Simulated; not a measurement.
# Electron scattering at the Σ3 (112) boundary in fcc Al, starting shift (0, 0.5), part 2 of 3

Aim: the relaxed structure and the specific resistance of the Σ3 (112) boundary in fcc Al, starting shift (0, 0.5).

unnamed code; plane-wave DFT, PBE, PAW files; relaxation of a bicrystal slab with its lowest layers held; PAW set soft_1 (the session's first sound run).

So far. Step 2 (Relaxing the bicrystal): The largest force component on a free atom ends at 0.015 eV/Å, under the tolerance of 0.03, after 5 steps.

## (3) Transmission across the boundary

This step: plane-wave DFT, PBE, PAW files; ballistic transport by layer matching (Landauer), zero bias; boundary relaxed in a short slab, bulk layers laid on; PAW set soft_1.

System of this step: Σ3 (112) boundary in fcc Al, starting shift (0, 0.5). The cell holds 54 atoms: 54 Al. Cell: a = 2.862 Å, b = 7.011 Å, c = 52.064 Å, α = 90.0°, β = 90.0°, γ = 90.0°. It derives from Al. Regions: lower grain, 21 atoms (21 Al); boundary, 16 atoms (16 Al); upper grain, 17 atoms (17 Al). Vacuum lies along c.

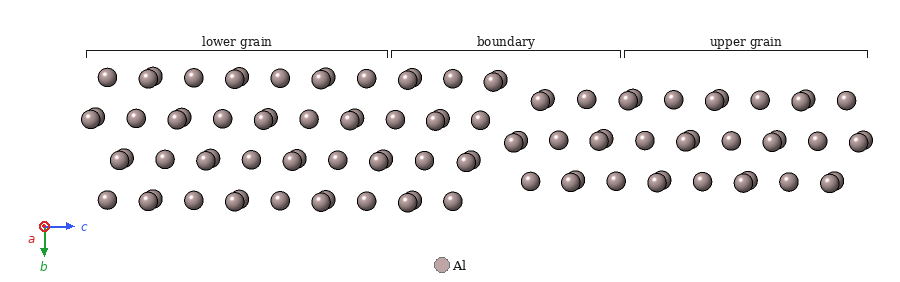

The cell of this step (aluminium light grey). Some periodic images of atoms are drawn too.

Contents of input.yaml:

```yaml
crystal:
  lattice:
    - [2.862347037, 0.0, 0.0]
    - [0.0, 7.0112897075, 0.0]
    - [0.0, 0.0, 52.0644601779]
  atoms:
    - { symbol: Al, position: [-14.0, 9.3333333335, 0.0768278397] }
    - { symbol: Al, position: [-13.5, 9.0000000002, 0.0926983282] }
    - { symbol: Al, position: [-13.0, 8.6666666668, 0.1085688167] }
    - { symbol: Al, position: [-12.5, 8.3333333335, 0.1244393052] }
    - { symbol: Al, position: [-12.0, 8.0000000001, 0.1403097937] }
    - { symbol: Al, position: [-11.5, 7.6666666668, 0.1561802822] }
    - { symbol: Al, position: [-11.0, 7.3333333335, 0.1720507707] }
    - { symbol: Al, position: [-10.5, 7.0000000001, 0.1879212591] }
    - { symbol: Al, position: [-10.0, 6.6666666668, 0.2037917476] }
    - { symbol: Al, position: [-9.5, 6.3333333335, 0.2196622361] }
    - { symbol: Al, position: [-9.0, 6.0000000001, 0.2355327246] }
    - { symbol: Al, position: [-8.5, 5.6666666668, 0.2514032131] }
    - { symbol: Al, position: [-8.0, 5.3333333334, 0.2672737016] }
    - { symbol: Al, position: [-7.5, 5.0000000001, 0.2831441901] }
    - { symbol: Al, position: [-7.0, 4.6666666668, 0.2990146786] }
    - { symbol: Al, position: [-6.5, 4.3333333334, 0.3148851671] }
    - { symbol: Al, position: [-6.0, 4.0000000001, 0.3307556556] }
    - { symbol: Al, position: [-5.5, 3.6666666668, 0.3466261441] }
    - { symbol: Al, position: [-5.0, 3.3333333334, 0.3624966326] }
    - { symbol: Al, position: [-4.5, 3.0000000001, 0.3783671211] }
    - { symbol: Al, position: [-4.0, 2.6666666667, 0.3942376096] }
    - { symbol: Al, position: [0.5, 0.3333333334, 0.4101080981] }
    - { symbol: Al, position: [1.0, 0.0010506519, 0.4262022069] }
    - { symbol: Al, position: [0.5, 0.6671122411, 0.4421235347] }
    - { symbol: Al, position: [0.0, 0.3340687565, 0.4568158079] }
    - { symbol: Al, position: [0.5, -0.0021224969, 0.4734097078] }
    - { symbol: Al, position: [0.0, 0.6704827642, 0.4908573612] }
    - { symbol: Al, position: [0.5, 0.3359124247, 0.5038579514] }
    - { symbol: Al, position: [0.0, 0.0137088317, 0.5205211784] }
    - { symbol: Al, position: [0.0, 0.5091998656, 0.5430588391] }
    - { symbol: Al, position: [0.5, 0.8329075464, 0.559044087] }
    - { symbol: Al, position: [0.0, 0.1684731706, 0.5724905306] }
    - { symbol: Al, position: [0.5, 0.4957954535, 0.5900729515] }
    - { symbol: Al, position: [0.0, 0.8296356424, 0.6059584257] }
    - { symbol: Al, position: [0.5, 0.1618460947, 0.6209301574] }
    - { symbol: Al, position: [1.0, 0.491682514, 0.6370625442] }
    - { symbol: Al, position: [0.5, 0.8282705828, 0.6533738559] }
    - { symbol: Al, position: [-4.0, 3.1616039162, 0.6692443444] }
    - { symbol: Al, position: [-4.5, 3.4949372495, 0.6851148329] }
    - { symbol: Al, position: [-5.0, 3.8282705828, 0.7009853214] }
    - { symbol: Al, position: [-5.5, 4.1616039162, 0.7168558099] }
    - { symbol: Al, position: [-6.0, 4.4949372495, 0.7327262984] }
    - { symbol: Al, position: [-6.5, 4.8282705829, 0.7485967869] }
    - { symbol: Al, position: [-7.0, 5.1616039162, 0.7644672754] }
    - { symbol: Al, position: [-7.5, 5.4949372495, 0.7803377639] }
    - { symbol: Al, position: [-8.0, 5.8282705829, 0.7962082524] }
    - { symbol: Al, position: [-8.5, 6.1616039162, 0.8120787409] }
    - { symbol: Al, position: [-9.0, 6.4949372496, 0.8279492293] }
    - { symbol: Al, position: [-9.5, 6.8282705829, 0.8438197178] }
    - { symbol: Al, position: [-10.0, 7.1616039162, 0.8596902063] }
    - { symbol: Al, position: [-10.5, 7.4949372496, 0.8755606948] }
    - { symbol: Al, position: [-11.0, 7.8282705829, 0.8914311833] }
    - { symbol: Al, position: [-11.5, 8.1616039162, 0.9073016718] }
    - { symbol: Al, position: [-12.0, 8.4949372496, 0.9231721603] }
kpoints:
  mp_grid: { grid: [9, 4, 1] }
hamiltonian:
  xc: pbe
  pseudopotentials: { kind: paw, paw: { folder: soft_1 } }
scf:
  occupations: { method: fermi_dirac, width: 0.1 }
output:
  transmission:
    leads: [[11, 12], [44, 45]]
    kmesh: [22, 10]
    e_range: [-0.1, 0.1]
    de: 0.05
  write_potential: true
  write_density: true
  volumetric_format: npy
  elf: true
```

Launch:

```
$ dft run input.yaml --threads 4 --pin off --max-ram 15360MiB --backend cpu --events-out ev --progress --plain --runs-dir out
```

Numbers of over 12 decimals in the logs are rounded to 6 here.

The program printed:

```text
[...]
Crystal: 54 atoms, lattice volume = 1044.868 Å³
Basis set: ecut = 420 eV, 20473 PW (Γ)
Bands: 135, of which v1, the nominal top of the filled ones, is band 81 counted from 1 (80 counted from 0)
Symmetry: 2 space group operations
[...]
k-points: 15 of 36 (time reversal used)
[...]
SCF iter   1: F=—  HF=-29026.267467 eV  |F-HF|=—  |Δ(HF+E_count)|=         —  Δρ=2.24e-2  dr2=8.80e1  ethr=3.10e-3  ⟨swp⟩=8.1  Hψ=11323  notcnv=0  defer=112
[...]
SCF iter   9: F=-29022.575685 eV  HF=-29022.575685 eV  |F-HF|=1.51e-8  |Δ(HF+E_count)|=   2.86e-9  Δρ=4.38e-7  dr2=1.81e-8  ethr=6.17e-11  ⟨swp⟩=2.1  Hψ=3288  notcnv=0
SCF 1 converged in 9 iterations: F = -29022.575685 eV  dr2 = 1.81e-8
[...]
transmission: 288 of 2880 steps passed
transmission: 576 of 2880 steps passed
[...]
transmission: 2880 of 2880 steps passed
WARN: The output density's exchange-correlation potential varies sharply where the density is thin. Do not read a vacuum level from v_tot or v_xc, or from such a field of the output density. On a cell that repeats whose density bears no net charge and no dipole along the vacuum's axis use v_es (v_loc + v_h of the components); under efield.dipole_correction with no amplitude use v_es + v_field, which holds any externa [...]
SCF converged after 9 iterations
Free energy (F): -29022.575685 eV
[...]
Internal energy: -29021.814953 eV  (E = F + TS)
E sigma→0 (E₀):  -29022.195319 eV
Entropy (-TS):   -0.760732 eV (-14.088 meV/atom)
Fermi energy:    6.171446 eV
[...]
--- Band table (eV; the first three rows and the last of 15) ---
  k-point 0: bands = [... 77 lower, 6.9265, 6.9499, 6.9633, 7.0044, 7.0931, 7.1423, 7.1570, 7.2820, ... 50 higher]
  k-point 1: bands = [... 77 lower, 6.0173, 6.1850, 6.3899, 6.5275, 6.6464, 6.8432, 6.9855, 7.1449, ... 50 higher]
  k-point 2: bands = [... 77 lower, 5.7032, 5.9255, 6.1756, 6.3086, 6.3829, 6.5951, 6.7259, 6.7809, ... 50 higher]
  k-point 14: bands = [... 77 lower, 5.6009, 5.6607, 5.7929, 5.8828, 5.9681, 6.0283, 6.1101, 6.1436, ... 50 higher]
--- Transmission ---
  basis      : 175 plane waves across, 40 finite elements along
  points     : 72, standing for a mesh of 22 x 10
  energies   : 5 from -0.100000 to 0.100000 eV about the Fermi level, 0.050000 eV apart; the leads are filled to 0.000000 eV, and channels, transmission and decay are at 0.000000 eV
  crystal 0  : Al3, at the sites [11, 12], period 2.4789 Å, over 18.18 Å; its Hamiltonian steps by up to 7.2 meV
    offset         : up to 0.0000 Å between an atom of the period and one for which it stands
    channels       : 3.895455e0 a spin
    conductance    : none, the energies end too early or step too widely for 300 K: set another output.transmission.e_range or a lower de, or, where they end at an eighth of basis.ecutwfc, a higher one
[...]
channels       : 3.895455e0 a spin
[...]
junction   : crystal 0 to crystal 1, 12.96 to 38.85 Å
    transmission   : 2.670383e0 a spin
[...]
```

Run time: 8 min. Hardware: 4 threads of Arm Neoverse V1, shared host; peak memory 4 GiB; 31 min of CPU time.

In the SCF lines HF is the Harris–Foulkes energy and dr2 the Hartree energy of the density residual, in eV; the loop may stop once dr2 is under the threshold and the program's other checks hold. Hψ counts applications of the Hamiltonian.

This step gave:

* free energy: -29022.5757 eV
* energy at zero smearing: -29022.1953 eV
* Fermi energy: 6.171 eV
* cell area: 20.07 Å²
* transmission per spin nearest the Fermi level: 2.670
* open channels per spin nearest the Fermi level: 3.895
* open channels per spin, upper lead: 3.895
* step of the lead's potential: 7.2 meV
* step of the upper lead's potential: 10.4 meV

Per spin. The transmission, zone mean by energy, zero at the Fermi level:

```csv
energy (eV),"transmission, zone mean"
-0.1000,2.58
-0.0500,2.64
0.0000,2.67
0.0500,2.68
0.1000,2.74
```

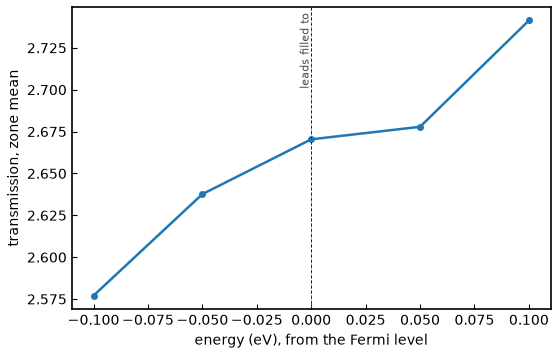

Transmission, zone mean against energy.

Per spin. Open channels, zone mean against energy, zero at the Fermi level:

```csv
energy (eV),lead,upper lead
-0.1000,3.77,3.77
-0.0500,3.80,3.80
0.0000,3.90,3.90
0.0500,3.84,3.86
0.1000,3.93,3.93
```

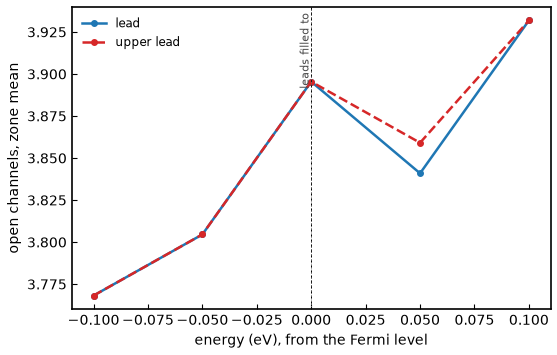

Open channels, zone mean, plotted against energy.

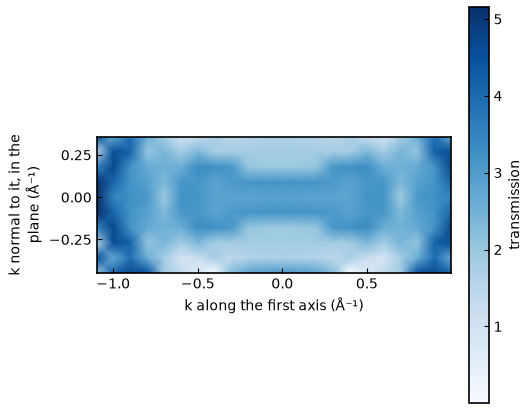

Transmission over k1 and k2. At 0.0000 eV from the Fermi level.

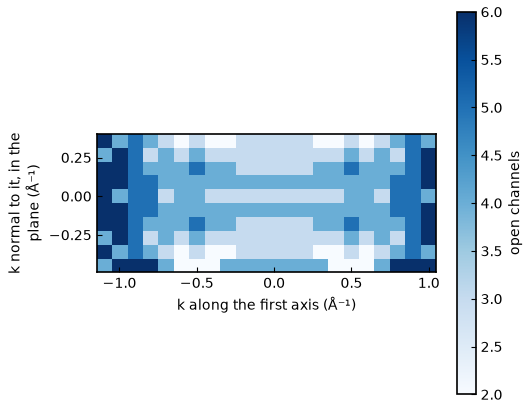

Open channels over k1 and k2. At 0.0000 eV from the Fermi level.

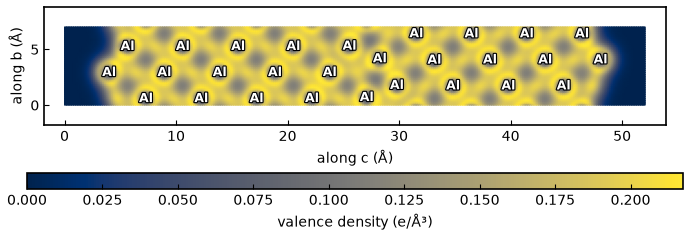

Valence density in the cb plane at fractional x = 0.000, with atoms of Al within 0.2 Å of it. It is the smooth field of the valence electrons, not physical close to the nuclei. The map starts off the cell's origin, so that atoms lie inside it.

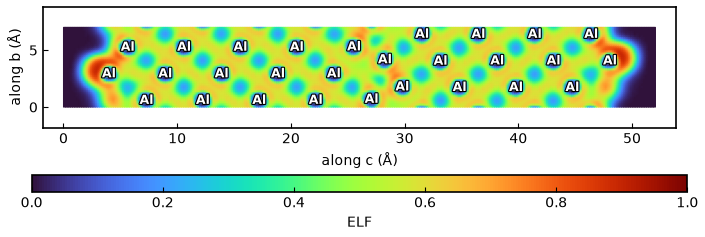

ELF in the cb plane at fractional x = 0.000, with atoms of Al within 0.2 Å of it. It is the smooth field of the valence electrons, not physical close to the nuclei. The map starts off the cell's origin, so that atoms lie inside it.

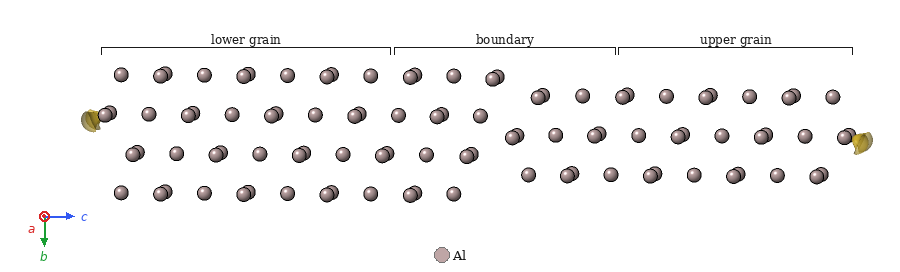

Surface of ELF = 0.85.

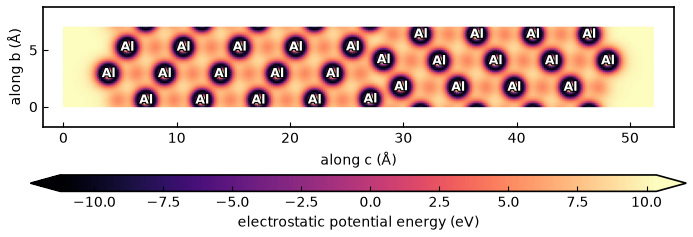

Electrostatic potential energy in the cb plane at fractional x = 0.000, with atoms of Al within 0.2 Å of it. With pseudopotentials it is smooth inside the atoms' cores, unlike the true potential. The map starts off the cell's origin, so that atoms lie inside it.

Over the solved energies the transmission per spin lies between 2.58 and 2.74, out of 3.85 channels of the lead on average (up to 3.93).

## (4) Specific resistance

This step: plane-wave DFT, PBE, PAW files; ballistic transport by layer matching (Landauer), zero bias; specific resistance of the boundary; PAW set soft_1.

This step gave:

* area resistance: 0.3007 fΩ m²
* T over the leads' mean channel count: 0.6911

Averaged over the energies near the Fermi level, 69.1 % of the channels pass, which makes 0.301 fΩ m².

By hand, with T and the leads' channels N averaged over the energies near the Fermi level: RA = A (h/2e²)(1/T − ½[1/N₁ + 1/N₂]) = 20.07×10⁻²⁰ m² × 12 906 Ω × (1/2.661 − ½[1/3.848 + 1/3.852]) = 0.301 fΩ m².

[end of part 2 of 3]

[Logs are printed without paths, hosts, clocks, repeated set-up lines and the standing remarks that a program may print on its own settings, such as how far it seeks lower states.]

[Hosts, paths, dates, database ids (printed as entryN), source tags and the programs' standing remarks are cut or masked in the printed files.]
